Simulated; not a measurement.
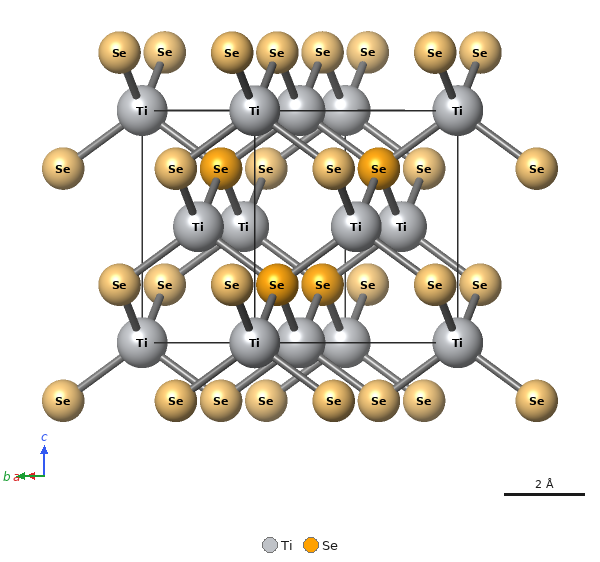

*The input geometry (ball-and-stick view of the cell 4 times as large as that of the calculation, set on its symmetry axes, seen at an oblique angle; neighbours outside the cell are drawn fainter). An atom can appear more than once, as a periodic image.*

Near neighbours in the periodic cell (some may lie outside the picture): Ti has 4 Se at 2.52 Å; Se has 4 Ti at 2.52 Å.

## Single-point calculation, with input and output: TiSe

The run: single-point calculation of TiSe (F-43m, 2 atoms in the cell). Method and program: DFT, PBE, plane waves, PAW, Ueff = 1 eV on Ti d.

The structure was built on a prototype by a generator; it need not be a known phase. The run did not end well.

### What the program printed
```
Warning: basis.ecutwfc = 420 eV is below the records' recommended 740 eV, and the density's cutoff is lower with it unless basis.ecutrho_ratio is high enough to keep the records' density cutoff: compare with a run at a higher cutoff
Ti: projections on atomic orbitals take those of the free atom [Ne] 3s2 3p6 3d2 4s2, of charge +0.00 (hamiltonian.pseudopotentials.projection_atoms); the dataset's partial waves leave at most 3.9e-6 of an orbital's norm unspanned inside its sphere
Se: projections on atomic orbitals take those of the free atom [Ar] 3d10 4s2 4p4, of charge +0.00 (hamiltonian.pseudopotentials.projection_atoms); the dataset's partial waves leave at most 1.0e-7 of an orbital's norm unspanned inside its sphere
Engine: dft, aarch64-unknown-linux-gnu
Pseudopotentials: kind: paw
Pseudopotential: Ti, paw, valence charge 12, recommended cutoff 740 eV (normal), Ti.paw
Pseudopotential: Se, paw, valence charge 16, recommended cutoff 580 eV (normal), Se.paw
Functional definition: PBE
  parameter kappa = 0.804
  parameter beta = 0.06672455060314922
  exchange = pbe_x(kappa = kappa, mu = beta*pi^2/3)
  correlation = pbe_c(beta = beta)
Crystal: 2 atoms, lattice volume = 49.157 Å³
Basis set: ecut = 420 eV, 941 PW (Γ), exchange–correlation on 90×90×90 points (8 copies of the dense FFT grid, shifted against one another)
Bands: 19, of which v1, the nominal top of the filled ones, is band 14 counted from 1 (13 counted from 0)
Symmetry: 24 space group operations
Space group: F-43m (ITA 216), of the structure as read, at distance tolerance 3.7e-5 Å
Magnetic group: BNS 216.74 (UNI 1576), of the structure as read, at distance tolerance 3.7e-5 Å
k-points: 47 of 1000 (time reversal used)
Non-local potential: Ti, projectors of the file, l = 0: 2, l = 1: 2, l = 2: 2, l = 3: 1
Non-local potential: Se, projectors of the file, l = 0: 2, l = 1: 2, l = 2: 3, l = 3: 1
PAW form: soft (Blöchl's): semilocal exchange-correlation on the pseudo side does not see the compensation charge
PAW one-centre angular grid: Ti, 590 points (default); XC on 64 Gauss nodes
PAW one-centre angular grid: Se, 590 points (default); XC on 64 Gauss nodes
Initial density: superposition of atomic densities (chi_scale 0.1, normalization cell, long waves kept (reshape's long-wave potential 0.00 eV rms))
Starting moments: Σ|m| = 2 μB on 1 of 2 sites
Initial wavefunctions: pseudopotential atomic-orbital guess
Functional: x = pbe(κ = 0.804, μ = 0.2195149727645171), c = pbe(β = 0.06672455060314922)
iter 1 solved again at ethr=1.41e-3 eV; its pass at ethr=3.10e-3 eV (dr2=3.96e-1 eV) is discarded
SCF iter   1: F=—  HF=-7969.437362 eV  |F-HF|=—  |Δ(HF+E_count)|=         —  Δρ=4.12e-2 (↑3.51e-2 ↓4.12e-2)  dr2=3.98e-1  dr2_m=5.18e-1  M=1.653 μB ∫|m|=1.745 μB  β_m=0.30  ethr=1.41e-3  ⟨swp⟩=1.0  Hψ=9836  notcnv=0
preconditioner: auto → Kerker (q_TF=auto, 2.484 Å⁻¹)  [metal: Δε(μ)=0.014 eV  Ē_g=7.407 eV  σ=0.050 eV  W_gap=0.16  n_scr=14 (ndim 8)  ℏωp=16.7 eV  f_vac=0.000  D(μ)=3.96/eV (n_scr^D=58)]
spin=Collinear: Kerker preconditioning applied to the charge; magnetization (m = ρ↑ − ρ↓) channel mixes plain (no charge-response kernel on spin).
SCF iter   2: F=—  HF=-7969.501942 eV  |F-HF|=—  |Δ(HF+E_count)|=   6.46e-2  Δρ=3.05e-2 (↑2.94e-2 ↓3.05e-2)  dr2=2.02e-1  dr2_m=3.29e-1  M=1.574 μB ∫|m|=1.667 μB  β_m=0.30  ethr=1.41e-3  ⟨swp⟩=2.0  Hψ=2106  notcnv=0
SCF iter   3: F=—  HF=-7969.532258 eV  |F-HF|=—  |Δ(HF+E_count)|=   3.03e-2  Δρ=2.24e-2 (↑2.24e-2 ↓2.05e-2)  dr2=2.70e-2  dr2_m=2.00e-1  M=1.523 μB ∫|m|=1.615 μB  β_m=0.30  ethr=7.22e-4  ⟨swp⟩=2.8  Hψ=3190  notcnv=0
SCF iter   4: F=—  HF=-7969.564265 eV  |F-HF|=—  |Δ(HF+E_count)|=   3.20e-2  Δρ=1.58e-2 (↑1.58e-2 ↓1.54e-2)  dr2=3.22e-3  dr2_m=1.09e-1  M=1.509 μB ∫|m|=1.602 μB  β_m=0.30  ethr=9.64e-5  ⟨swp⟩=1.9  Hψ=2616  notcnv=0
SCF iter   5: F=—  HF=-7969.587116 eV  |F-HF|=—  |Δ(HF+E_count)|=   2.29e-2  Δρ=1.20e-2 (↑1.20e-2 ↓1.18e-2)  dr2=1.29e-3  dr2_m=6.37e-2  M=1.487 μB ∫|m|=1.583 μB  β_m=0.30  ethr=1.15e-5  ⟨swp⟩=2.0  Hψ=3321  notcnv=0
SCF iter   6: F=—  HF=-7969.602501 eV  |F-HF|=—  |Δ(HF+E_count)|=   1.54e-2  Δρ=9.38e-3 (↑9.38e-3 ↓9.10e-3)  dr2=3.16e-4  dr2_m=3.84e-2  M=1.468 μB ∫|m|=1.563 μB  β_m=0.30  ethr=4.60e-6  ⟨swp⟩=2.1  Hψ=3363  notcnv=0
SCF iter   7: F=—  HF=-7969.611813 eV  |F-HF|=—  |Δ(HF+E_count)|=   9.31e-3  Δρ=7.53e-3 (↑7.53e-3 ↓6.95e-3)  dr2=1.30e-4  dr2_m=2.36e-2  M=1.453 μB ∫|m|=1.546 μB  β_m=0.30  ethr=1.13e-6  ⟨swp⟩=2.0  Hψ=3192  notcnv=0
Mixer restart at iter 7: flushing history
spin-set hold released at iteration 7 (site moments contracting): the magnetisation degrees of freedom join the quasi-Newton model from the next iteration; the mixer history was flushed
SCF iter   8: F=—  HF=-7969.618090 eV  |F-HF|=—  |Δ(HF+E_count)|=   6.28e-3  Δρ=5.89e-3 (↑5.89e-3 ↓5.24e-3)  dr2=1.36e-4  dr2_m=1.39e-2  M=1.446 μB ∫|m|=1.537 μB  β_m=0.64  ethr=4.65e-7  ⟨swp⟩=2.0  Hψ=3115  notcnv=0
SCF iter   9: F=—  HF=-7969.630773 eV  |F-HF|=—  |Δ(HF+E_count)|=   1.27e-2  Δρ=1.76e-3 (↑1.76e-3 ↓3.04e-4)  dr2=3.48e-4  dr2_m=3.81e-4  M=1.435 μB ∫|m|=1.516 μB  β_m=0.82  ethr=4.65e-7  ⟨swp⟩=3.3  Hψ=4043  notcnv=0  defer=1
SCF iter  10: F=—  HF=-7969.632010 eV  |F-HF|=—  |Δ(HF+E_count)|=   1.24e-3  Δρ=7.37e-4 (↑7.37e-4 ↓1.08e-4)  dr2=1.26e-4  dr2_m=5.90e-5  M=1.447 μB ∫|m|=1.524 μB  β_m=0.91  ethr=4.65e-7  ⟨swp⟩=2.0  Hψ=3133  notcnv=0  defer=1
SCF iter  11: F=—  HF=-7969.632281 eV  |F-HF|=—  |Δ(HF+E_count)|=   2.71e-4  Δρ=1.41e-4 (↑1.06e-4 ↓1.41e-4)  dr2=3.48e-5  dr2_m=2.87e-6  M=1.459 μB ∫|m|=1.533 μB  β_m=0.96  ethr=4.50e-7  ⟨swp⟩=2.0  Hψ=3120  notcnv=0  defer=1
SCF iter  12: F=—  HF=-7969.632291 eV  |F-HF|=—  |Δ(HF+E_count)|=   1.05e-5  Δρ=1.24e-4 (↑1.24e-4 ↓6.54e-5)  dr2=1.73e-5  dr2_m=2.25e-6  M=1.462 μB ∫|m|=1.537 μB  β_m=0.95  ethr=1.24e-7  ⟨swp⟩=2.0  Hψ=2986  notcnv=0  defer=1
SCF iter  13: F=—  HF=-7969.632293 eV  |F-HF|=—  |Δ(HF+E_count)|=   1.20e-6  Δρ=5.80e-5 (↑5.80e-5 ↓1.95e-5)  dr2=1.89e-6  dr2_m=4.43e-7  M=1.465 μB ∫|m|=1.540 μB  β_m=0.95  ethr=6.17e-8  ⟨swp⟩=2.0  Hψ=3005  notcnv=0  defer=1
SCF iter  14: F=—  HF=-7969.632293 eV  |F-HF|=—  |Δ(HF+E_count)|=   3.84e-7  Δρ=1.32e-5 (↑1.32e-5 ↓1.10e-5)  dr2=3.33e-7  dr2_m=7.99e-9  M=1.465 μB ∫|m|=1.540 μB  β_m=0.93  ethr=6.74e-9  ⟨swp⟩=2.2  Hψ=2649  notcnv=0  defer=1
SCF iter  15: F=-7969.632293 eV  HF=-7969.632293 eV  |F-HF|=2.59e-8  |Δ(HF+E_count)|=   1.01e-7  Δρ=3.78e-6 (↑3.41e-6 ↓3.78e-6)  dr2=2.44e-8  dr2_m=1.87e-9  M=1.465 μB ∫|m|=1.540 μB  ethr=3.57e-10  ⟨swp⟩=2.0  Hψ=6483  notcnv=0
SCF 1 converged in 15 iterations: F = -7969.632293 eV  dr2 = 2.44e-8
  greatest PAW one-centre occupation: 0.996 electrons in one spin orbital (limit 2), on the Se atom at site 1 (counted from 0), in its partial waves of l = 2
Symmetry: 8 space group operations
k-points: 102 of 1000 (time reversal used)
Initial density: read from a saved state, or passed on in memory by an earlier SCF of this step, an earlier step, the calling program or the single point that the run made first
Starting moments: Σ|m| = 2 μB on 1 of 2 sites; this step starts from the density that it was given
Initial wavefunctions: those read from a saved state, or passed on in memory by an earlier step or the calling program
iter 1 solved again at ethr=8.70e-11 eV; its pass at ethr=3.57e-6 eV (dr2=2.44e-8 eV) is discarded
SCF iter   1: F=—  HF=-7969.632293 eV  |F-HF|=—  |Δ(HF+E_count)|=         —  Δρ=3.77e-6 (↑3.41e-6 ↓3.77e-6)  dr2=2.44e-8  dr2_m=1.88e-9  M=1.465 μB ∫|m|=1.540 μB  ethr=8.70e-11  ⟨swp⟩=1.0  Hψ=21428  notcnv=0
preconditioner: auto → Kerker (q_TF=auto, 2.484 Å⁻¹)  [metal: Δε(μ)=0.005 eV  Ē_g=7.516 eV  σ=0.050 eV  W_gap=0.06  n_scr=14 (ndim 8)  ℏωp=16.7 eV  f_vac=0.023  D(μ)=4.20/eV (n_scr^D=58)]
spin=Collinear: Kerker preconditioning applied to the charge; magnetization (m = ρ↑ − ρ↓) channel mixes plain (no charge-response kernel on spin).
SCF iter   2: F=—  HF=-7969.647916 eV  |F-HF|=—  |Δ(HF+E_count)|=   1.56e-2  Δρ=1.67e-3 (↑1.09e-3 ↓1.67e-3)  dr2=1.12e-3  dr2_m=3.09e-4  M=1.372 μB ∫|m|=1.442 μB  ethr=3.57e-6  ⟨swp⟩=1.0  Hψ=20657  notcnv=0
SCF iter   3: F=—  HF=-7969.654799 eV  |F-HF|=—  |Δ(HF+E_count)|=   6.88e-3  Δρ=4.31e-4 (↑4.31e-4 ↓2.11e-4)  dr2=1.04e-4  dr2_m=2.13e-5  M=1.098 μB ∫|m|=1.154 μB  ethr=3.57e-6  ⟨swp⟩=1.0  Hψ=12339  notcnv=0
SCF iter   4: F=—  HF=-7969.654820 eV  |F-HF|=—  |Δ(HF+E_count)|=   2.09e-5  Δρ=5.75e-5 (↑5.75e-5 ↓5.29e-5)  dr2=1.32e-6  dr2_m=7.60e-7  M=1.092 μB ∫|m|=1.146 μB  ethr=4.76e-7  ⟨swp⟩=1.0  Hψ=9445  notcnv=0
SCF iter   5: F=—  HF=-7969.654823 eV  |F-HF|=—  |Δ(HF+E_count)|=   2.61e-6  Δρ=9.18e-6 (↑9.18e-6 ↓6.21e-6)  dr2=4.82e-8  dr2_m=8.23e-9  M=1.089 μB ∫|m|=1.143 μB  ethr=3.57e-10  ⟨swp⟩=1.7  Hψ=11172  notcnv=0
SCF iter   6: F=-7969.654823 eV  HF=-7969.654823 eV  |F-HF|=2.09e-9  |Δ(HF+E_count)|=   1.02e-8  Δρ=1.69e-6 (↑1.69e-6 ↓8.92e-7)  dr2=2.31e-9  dr2_m=1.79e-10  M=1.089 μB ∫|m|=1.143 μB  ethr=2.31e-10  ⟨swp⟩=1.0  Hψ=10221  notcnv=0
SCF iter   7: F=-7969.654823 eV  HF=-7969.654823 eV  |F-HF|=2.04e-9  |Δ(HF+E_count)|=  7.28e-12  Δρ=1.68e-6 (↑1.68e-6 ↓8.95e-7)  dr2=2.30e-9  dr2_m=1.80e-10  M=1.089 μB ∫|m|=1.143 μB  ethr=8.23e-12  ⟨swp⟩=1.0  Hψ=11936  notcnv=0
SCF 2 converged in 7 iterations: F = -7969.654823 eV  dr2 = 2.30e-9
iter 1 solved again at ethr=8.21e-12 eV; its pass at ethr=3.10e-3 eV (dr2=2.30e-9 eV) is discarded
SCF iter   1: F=—  HF=-7969.654823 eV  |F-HF|=—  |Δ(HF+E_count)|=         —  Δρ=1.68e-6 (↑1.68e-6 ↓8.97e-7)  dr2=2.30e-9  dr2_m=1.81e-10  M=1.089 μB ∫|m|=1.143 μB  β_m=0.30  ethr=8.21e-12  ⟨swp⟩=1.9  Hψ=17924  notcnv=0
preconditioner: auto → Kerker (q_TF=auto, 2.484 Å⁻¹)  [metal: Δε(μ)=0.019 eV  Ē_g=7.475 eV  σ=0.050 eV  W_gap=0.20  n_scr=14 (ndim 8)  ℏωp=16.7 eV  f_vac=0.024  D(μ)=1.80/eV (n_scr^D=14)]
spin=Collinear: Kerker preconditioning applied to the charge; magnetization (m = ρ↑ − ρ↓) channel mixes plain (no charge-response kernel on spin).
SCF iter   2: F=-7969.654823 eV  HF=-7969.654823 eV  |F-HF|=4.43e-10  |Δ(HF+E_count)|=  5.05e-10  Δρ=9.14e-7 (↑9.14e-7 ↓5.31e-7)  dr2=6.12e-10  dr2_m=8.01e-11  M=1.089 μB ∫|m|=1.143 μB  ethr=8.21e-12  ⟨swp⟩=2.6  Hψ=8655  notcnv=0
SCF 3 converged in 2 iterations: F = -7969.654823 eV  dr2 = 6.12e-10
Symmetry: 4 space group operations
k-points: 171 of 1000 (time reversal used)
iter 1 solved again at ethr=2.19e-12 eV; its pass at ethr=3.57e-6 eV (dr2=6.12e-10 eV) is discarded
SCF iter   1: F=—  HF=-7969.654823 eV  |F-HF|=—  |Δ(HF+E_count)|=         —  Δρ=9.11e-7 (↑9.11e-7 ↓5.34e-7)  dr2=6.10e-10  dr2_m=8.02e-11  M=1.089 μB ∫|m|=1.143 μB  ethr=2.19e-12  ⟨swp⟩=1.0  Hψ=35876  notcnv=0
spin=Collinear: Kerker preconditioning applied to the charge; magnetization (m = ρ↑ − ρ↓) channel mixes plain (no charge-response kernel on spin).
SCF iter   2: F=—  HF=-7969.654822 eV  |F-HF|=—  |Δ(HF+E_count)|=   5.68e-7  Δρ=4.06e-5 (↑4.06e-5 ↓2.68e-5)  dr2=7.19e-7  dr2_m=2.46e-7  M=1.089 μB ∫|m|=1.143 μB  ethr=3.57e-6  ⟨swp⟩=1.0  Hψ=26311  notcnv=0
SCF iter   3: F=—  HF=-7969.654823 eV  |F-HF|=—  |Δ(HF+E_count)|=   4.98e-7  Δρ=8.08e-6 (↑8.08e-6 ↓3.68e-6)  dr2=4.11e-8  dr2_m=6.71e-9  M=1.089 μB ∫|m|=1.143 μB  ethr=3.57e-10  ⟨swp⟩=2.0  Hψ=15469  notcnv=0
SCF iter   4: F=-7969.654823 eV  HF=-7969.654823 eV  |F-HF|=3.70e-10  |Δ(HF+E_count)|=   6.94e-8  Δρ=1.04e-6 (↑1.04e-6 ↓5.93e-7)  dr2=4.73e-10  dr2_m=1.35e-10  M=1.089 μB ∫|m|=1.143 μB  ethr=2.11e-10  ⟨swp⟩=1.0  Hψ=14364  notcnv=0
an SCF along what the orbitals of the run's state read of its open shells (or to have them read: on a GPU, or by another smearing), with 20 of the crystal's symmetry operations given up (171 k-points in place of 47), reached no lower state that the run goes on to. This is no proof of a minimum
iter 1 solved again at ethr=2.19e-12 eV; its pass at ethr=3.57e-6 eV (dr2=6.12e-10 eV) is discarded
SCF iter   1: F=—  HF=-7969.654823 eV  |F-HF|=—  |Δ(HF+E_count)|=         —  Δρ=9.11e-7 (↑9.11e-7 ↓5.34e-7)  dr2=6.10e-10  dr2_m=8.02e-11  M=1.089 μB ∫|m|=1.143 μB  ethr=2.19e-12  ⟨swp⟩=1.0  Hψ=21389  notcnv=0
spin=Collinear: Kerker preconditioning applied to the charge; magnetization (m = ρ↑ − ρ↓) channel mixes plain (no charge-response kernel on spin).
SCF iter   2: F=—  HF=-7969.644180 eV  |F-HF|=—  |Δ(HF+E_count)|=   1.06e-2  Δρ=1.04e-2 (↑1.04e-2 ↓3.02e-3)  dr2=3.47e-2  dr2_m=1.57e-2  M=1.455 μB ∫|m|=1.526 μB  ethr=3.57e-6  ⟨swp⟩=1.0  Hψ=20329  notcnv=0
SCF iter   3: F=—  HF=-7969.648107 eV  |F-HF|=—  |Δ(HF+E_count)|=   3.93e-3  Δρ=1.60e-3 (↑1.60e-3 ↓1.15e-3)  dr2=5.19e-4  dr2_m=5.62e-4  M=1.390 μB ∫|m|=1.461 μB  ethr=3.57e-6  ⟨swp⟩=1.0  Hψ=12334  notcnv=0
SCF iter   4: F=—  HF=-7969.654819 eV  |F-HF|=—  |Δ(HF+E_count)|=   6.71e-3  Δρ=9.32e-5 (↑9.32e-5 ↓5.25e-5)  dr2=2.07e-6  dr2_m=2.18e-6  M=1.093 μB ∫|m|=1.147 μB  ethr=3.57e-6  ⟨swp⟩=1.0  Hψ=9079  notcnv=0
an SCF towards Hund's moment on open shells that bore less, with 16 of the crystal's symmetry operations given up (102 k-points in place of 47), reached no lower state that the run goes on to. This is no proof of a minimum
iter 1 solved again at ethr=2.19e-12 eV; its pass at ethr=3.57e-6 eV (dr2=6.12e-10 eV) is discarded
SCF iter   1: F=—  HF=-7969.654823 eV  |F-HF|=—  |Δ(HF+E_count)|=         —  Δρ=9.11e-7 (↑9.11e-7 ↓5.34e-7)  dr2=6.10e-10  dr2_m=8.02e-11  M=1.089 μB ∫|m|=1.143 μB  ethr=2.19e-12  ⟨swp⟩=1.0  Hψ=21389  notcnv=0
spin=Collinear: Kerker preconditioning applied to the charge; magnetization (m = ρ↑ − ρ↓) channel mixes plain (no charge-response kernel on spin).
SCF converged after 2 iterations
Magnetization: 1.0890 μB (14.5445 up, 13.4555 down)
Absolute magnetization: 1.1425 μB (∫|ρ↑−ρ↓|, with the PAW one-centre terms)
Spin contamination: 0.0186 ħ² per cell (⟨S²⟩ above its minimum at these occupations)
Per-site moments (μB) at R_I (Å): [(0.8303983188559951, 1.0386570316487873), (-0.013642865121583388, 1.0386570316487873)]
Free energy (F): -7969.654823 eV
Harris-Foulkes:  -7969.654823 eV  (|F-HF|=4.43e-10)
Internal energy: -7969.652569 eV  (E = F + TS)
E sigma→0 (E₀):  -7969.653696 eV
Entropy (-TS):   -0.002253 eV (-1.127 meV/atom)
Fermi energy:    9.554516 eV
--- Per-component energies (eV) ---
  E_band       = -591.177050
  E_kinetic    = 672.113419
  E_local      = -4239.479081  (includes V_loc(G=0)·N_el)
  E_nonlocal   = -327.077355
  E_hartree    = 1480.937011
  E_xc         = -332.507981
  E_vxc        = -336.488033  (∫ρ·V_xc dr)
  E_hubbard    = -0.158879  (on-site DFT+U / exact-exchange correction)
  E_vhub       = -0.317759  (the Hubbard potential's part of the band-sum identity)
  E_paw        = -2571.494842  (= ΣΔE_a)
  E_vpaw       = 678.196275  (= ΣTr[D̂ρ^β])
  E_aug_tail   = -0.000039  (compensation charges beyond the density's cutoff)
  E_ewald      = -2651.984823
  E_smearing   = -0.002253  (= −TS)
  E_closure    = 0.000000  (closes the sum)
  Σ components = -7969.654823   (vs F -7969.654823, Δ=0.00e0)
DFT+U double counting: amf (around mean field; hamiltonian.hubbard.double_counting)
--- Forces (eV/Å), atoms counted from 1 ---
  atom   1  Ti     0.00000000     0.00000000     0.00000000
  atom   2  Se     0.00000000     0.00000000    -0.00000000
  max |Σ_I F_I| component: 3.61e-16 eV/Å
--- Stress (GPa, compression-positive) ---
        0.488370       0.000000       0.000000
        0.000000       0.175785      -0.000000
        0.000000      -0.000000       0.175785
  P = ⅓ Tr σ = 0.2800 GPa (2.800 kbar)
--- Band table (eV; the first three rows and the last of 204) ---
  k-point 0 ↑: bands = ["-48.3661", "-39.0868", "-39.0859", "-39.0859", "-39.0814", "-39.0808", "-24.7539", "-24.5669", "-24.5669", "-4.9005", "5.4998", "5.4998", "5.6798", "8.8379", "9.7404", "10.3661", "12.6669", "12.6669", "13.0198"]
  k-point 1 ↑: bands = ["-48.3660", "-39.0874", "-39.0860", "-39.0856", "-39.0814", "-39.0807", "-24.7550", "-24.5690", "-24.5670", "-4.8504", "5.3260", "5.5178", "5.6582", "8.8239", "9.7150", "10.6885", "12.4306", "12.5658", "12.8764"]
  k-point 2 ↑: bands = ["-48.3657", "-39.0879", "-39.0869", "-39.0869", "-39.0796", "-39.0790", "-24.7578", "-24.5733", "-24.5680", "-4.7157", "4.8774", "5.5573", "5.6881", "8.8303", "9.6913", "11.1558", "12.0683", "12.2679", "12.5652"]
  k-point 101 ↓: bands = ["-47.5218", "-39.0942", "-39.0932", "-39.0888", "-39.0859", "-39.0845", "-24.2960", "-23.5541", "-23.5398", "-4.1512", "4.6487", "5.1821", "5.8590", "8.9164", "10.2815", "10.7039", "10.9824", "12.2354", "15.1094"]
Occupation matrices written to [file]
Error: SIGTERM received: cancelled ahead of the end of the searches for a lower state and the checks behind the self-consistent cycle: the result that stood is reported, with what was made of it, and may lie above the state on which the run would have ended. A resume of [file] goes on from the state saved last, or from a result that was left at `state.next`, and makes the searches and checks that nothing else bars: give the resume the same folder of runs
Name the folder of runs with --runs-dir
```

This output came from the following input.

### Input file
```yaml
crystal:
  lattice:
    - [0.0, 2.9074856573, 2.9074856573]
    - [2.9074856573, 0.0, 2.9074856573]
    - [2.9074856573, 2.9074856573, 0.0]
  atoms:
    - { symbol: Ti, position: [0.0, 0.0, 0.0], spin: 2.0 }
    - { symbol: Se, position: [0.25, 0.25, 0.25] }
basis:
  ecutwfc: 420
  ecutrho_ratio: 9
kpoints:
  mp_grid: { grid: [10, 10, 10] }
hamiltonian:
  xc: pbe
  hubbard: { sites: [{ species: Ti, l: d, u_eff: 1.0 }], double_counting: amf }
  pseudopotentials: { kind: paw, source: dft }
scf:
  occupations: { method: gaussian, width: 0.05 }
output:
  forces: true
  stress: true
magnetization:
  spin_polarized: true
```

Command:
```bash
dft run input.yaml --threads 2 --pin off --max-ram 2662MiB --backend cpu --events-out ev --progress --plain --runs-dir out
```

### Outcome

```csv
quantity,value
outcome,stopped at the time limit
space group (tolerance 0.01 Å),F-43m (216)
electrons treated,28
free energy,−7969.6548 eV
Fermi energy,9.555 eV
net moment of the cell,1.09 μB
integrated absolute moment,1.14 μB
pressure,0.28 GPa
largest force (length of the vector),under 0.001 eV/Å
hardware,"2 threads of Arm Neoverse V2, 24 GiB of memory available, shared host"
wall time,1.7 min (CPU time 3.4 min)
peak memory,1.2 GiB
```

Settings chosen away from the usual ones: basis.ecutrho_ratio = 9, hamiltonian.hubbard = {"sites": [{"species": "Ti", "l": "d", "u_eff": 1.0}], "double_counting": "amf"}, hamiltonian.pseudopotentials = {"kind": "paw", "source": "dft"}. The run was cut off by its time limit, so the output is incomplete. The program warns: the cutoff is below the recommended one; the search outside the symmetry group is no proof of a minimum.
